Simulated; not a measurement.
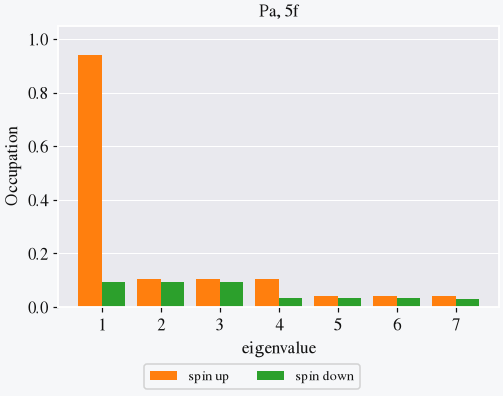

Describe the figure.

Eigenvalues of the local occupation matrix of the f shell (Löwdin-orthogonalised atomic projectors). System: PaAs₃, space group Pm-3m, 4 atoms in the cell, AuCu3 type. Level of theory: DFT PBE+U, scalar-relativistic, plane waves, PAW, Ueff = 3 eV on Pa f, spin-polarised, 6×6×6 k mesh, Gaussian smearing of 0.05 eV.

Counting eigenvalues over 0.6 as filled, Pa has 1 filled f state (f¹), 1 up and 0 down; the eigenvalues sum to 1.8. The small eigenvalues come from mixing with neighbours' orbitals.

The structure was built from a prototype or by substitution, so it need not be a known phase. Spin-orbit coupling is left out, which matters for Pa. Open shells can settle in several states, and this one need not be the lowest.

Time and hardware: the PBE+U single point behind this (4 atoms in its input) needed 16 s of wall time on 2 threads (processor not recorded). The program was a development build.
